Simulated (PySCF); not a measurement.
## NMR shielding calculation of C8H16SSi

The run: NMR shielding calculation of C8H16SSi. Method and program: GIAO wB97X-D/pcSseg-1 NMR shielding, non-relativistic, gas phase (PySCF 2.14.0).

The geometry comes from this level: PBE0-D3(BJ)/def2-SVP. It belongs to a series of runs on one base structure; here: H on C replaced by SSiH3. Figures and captions count atoms from 1; the log counts them from 0 in places.

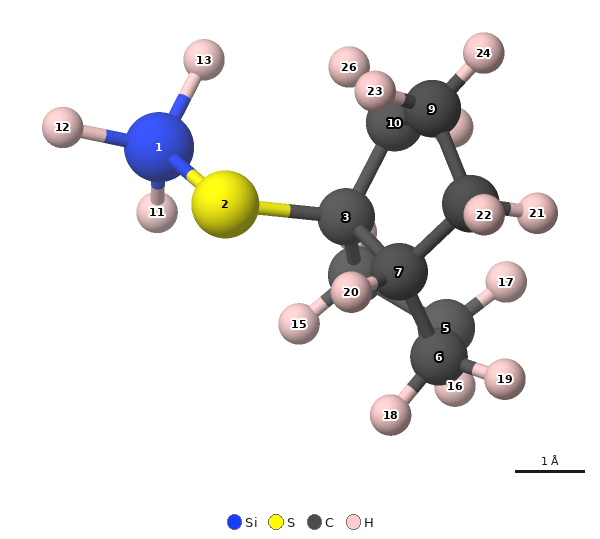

*The input geometry (ball-and-stick view, seen at a tilt; atoms are numbered from 1 in the order of the input).*

Bond lengths as drawn: C–C 1.52 to 1.57 Å, C–H 1.10 Å, C–S 1.85 Å, H–Si 1.49 to 1.50 Å and S–Si 2.14 Å.

The input:
```
{"job": {"kind": "nmr", "xc": "wB97X-D", "basis": "pcSseg-1", "pop": false}, "charge": 0, "multiplicity": 1}
Si     2.946205     0.662383    -0.102540
S      1.361337     1.340378    -1.370819
C     -0.152206     0.866870    -0.418714
C     -0.215656    -0.627142    -0.071248
C     -1.698750    -0.967241    -0.188130
C     -2.112715    -0.218546    -1.453293
C     -1.392352     1.131557    -1.349668
C     -2.187539     2.251432    -0.658191
C     -1.167745     2.966247     0.220863
C     -0.361710     1.804696     0.782772
H      2.985785    -0.826446     0.027532
H      4.197851     1.132219    -0.763796
H      2.856962     1.244529     1.272461
H      0.217199    -0.846749     0.917664
H      0.351420    -1.204400    -0.818494
H     -1.890259    -2.049998    -0.234639
H     -2.251992    -0.580828     0.685437
H     -1.752445    -0.771290    -2.336114
H     -3.202501    -0.105409    -1.563563
H     -1.057764     1.475735    -2.340016
H     -2.974129     1.811033    -0.020311
H     -2.692885     2.911452    -1.379059
H     -0.511667     3.604199    -0.394740
H     -1.620907     3.602055     0.996518
H     -0.964583     1.275126     1.542130
H      0.581183     2.098953     1.265624
```

The first line tells a small driver script what to run in PySCF; the rest is the geometry in Å.

Launch command:
```bash
OMP_NUM_THREADS=1 python <driver script> task.json out
```

Output:
```
coarse grid: 21856 points
cycle   1  E = -1001.9019623577  dE =  1.530e+00  |g| = 3.595e-01  |ddm| = 4.540e+00
cycle   2  E = -1001.9283748214  dE = -2.641e-02  |g| = 2.634e-01  |ddm| = 7.355e-01
cycle   3  E = -1001.9449019821  dE = -1.653e-02  |g| = 4.041e-02  |ddm| = 3.234e-01
cycle   4  E = -1001.9453216862  dE = -4.197e-04  |g| = 1.886e-02  |ddm| = 7.413e-02
cycle   5  E = -1001.9454109042  dE = -8.922e-05  |g| = 4.751e-03  |ddm| = 2.721e-02
cycle   6  E = -1001.9454176047  dE = -6.701e-06  |g| = 1.455e-03  |ddm| = 9.129e-03
final grid: 199288 points
cycle   7  E = -1002.0174194525  dE = -3.551e-04  |g| = 6.631e-03  |ddm| = 7.143e-02
cycle   8  E = -1002.0174249465  dE = -5.494e-06  |g| = 5.431e-03  |ddm| = 1.639e-02
cycle   9  E = -1002.0174314017  dE = -6.455e-06  |g| = 9.199e-04  |ddm| = 6.048e-03
cycle  10  E = -1002.0174316432  dE = -2.415e-07  |g| = 4.297e-04  |ddm| = 1.835e-03
cycle  11  E = -1002.0174316878  dE = -4.459e-08  |g| = 1.004e-04  |ddm| = 6.328e-04
cycle  12  E = -1002.0174316908  dE = -3.037e-09  |g| = 2.117e-05  |ddm| = 1.657e-04
cycle  13  E = -1002.0174316910  dE = -2.065e-10  |g| = 7.173e-06  |ddm| = 7.073e-05
```

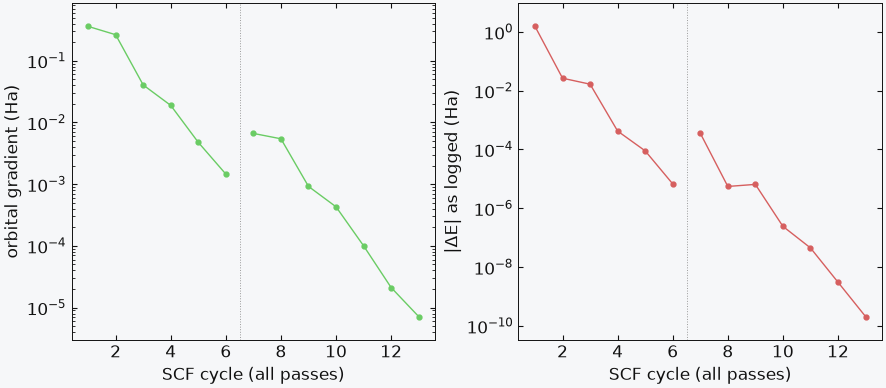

*Convergence of the self-consistent field: orbital gradient and size of the energy change against the SCF cycle. The dotted line marks the change from a coarse to the final integration grid.*

The first 6 cycles use a coarse grid, the final grid takes over at cycle 7, and the field converges after 13 cycles in all.

```
converged SCF energy = -1002.0174316910

GIAO shielding tensors (ppm)
atom      isotropic    diamagn.    paramagn.     s11        s22        s33       span
  0 Si     409.428     879.124    -469.696    362.759    400.743    464.783    102.024
  1 S      561.474    1060.189    -498.715    349.602    479.270    855.551    505.949
  2 C      122.198     250.239    -128.041    105.596    126.457    134.542     28.946
  3 C      138.813     246.130    -107.317    121.655    133.038    161.745     40.090
  4 C      157.169     247.491     -90.323    129.179    168.703    173.624     44.446
  5 C      150.671     248.679     -98.009    130.479    156.577    164.955     34.477
  6 C      127.469     250.040    -122.571    102.872    116.315    163.220     60.348
  7 C      147.073     250.409    -103.336    118.046    158.319    164.854     46.808
  8 C      156.192     250.891     -94.699    131.582    168.014    168.980     37.397
  9 C      141.207     245.973    -104.766    121.716    141.424    160.480     38.765
 10 H       26.825      29.580      -2.755     22.690     25.487     32.296      9.606
 11 H       27.019      27.894      -0.875     23.310     24.218     33.531     10.221
 12 H       26.766      29.631      -2.865     22.656     25.757     31.886      9.230
 13 H       29.615      33.112      -3.498     25.104     28.927     34.813      9.709
 14 H       29.758      33.164      -3.406     24.056     30.171     35.047     10.990
 15 H       29.830      30.003      -0.173     24.519     26.452     38.520     14.001
 16 H       30.013      31.585      -1.572     26.560     27.571     35.909      9.349
 17 H       29.701      30.783      -1.082     25.406     26.852     36.845     11.439
 18 H       30.103      29.915       0.188     25.052     27.614     37.643     12.590
 19 H       29.267      33.861      -4.594     25.735     28.592     33.473      7.738
 20 H       30.516      31.165      -0.649     25.784     29.440     36.323     10.539
 21 H       29.411      28.976       0.435     24.575     26.691     36.967     12.392
 22 H       29.623      30.941      -1.317     25.078     28.242     35.550     10.472
 23 H       29.911      28.751       1.161     24.784     26.519     38.431     13.646
 24 H       30.259      32.380      -2.121     26.341     28.798     35.639      9.299
 25 H       29.358      32.328      -2.970     23.925     29.242     34.906     10.981
```

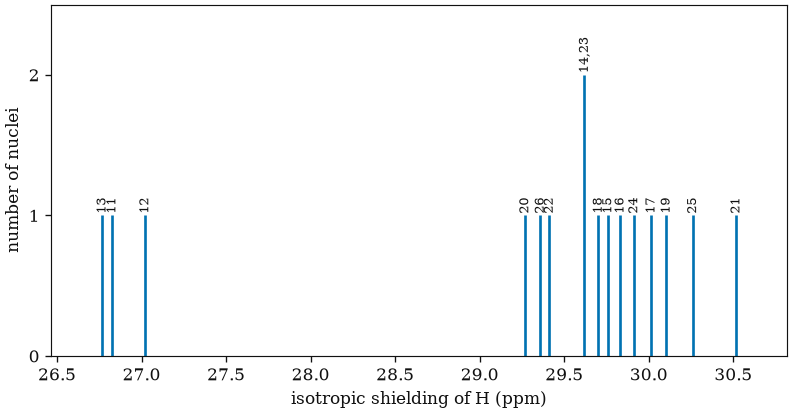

*Isotropic shieldings of the hydrogen nuclei in this fixed geometry, labelled by atom number; shielding grows to the right, so chemical shift grows to the left.*

The least shielded is H13 (26.8 ppm), the most shielded H21 (30.5 ppm).

Key numbers:

- outcome: converged
- total energy: −1002.017432 hartree
- HOMO: −8.66 eV
- LUMO: 2.11 eV
- dipole moment: 1.84 D
- isotropic shielding, Si: 409.4 ppm
- isotropic shielding, S: 561.5 ppm
- isotropic shielding, C: 122.2 to 157.2 ppm
- isotropic shielding, H: 26.8 to 30.5 ppm
- hardware: 1 CPU thread, shared host
- wall time: 4 min
- peak memory: 1.5 GiB

Hardware used: one thread of AMD EPYC. The machine was shared with other jobs.
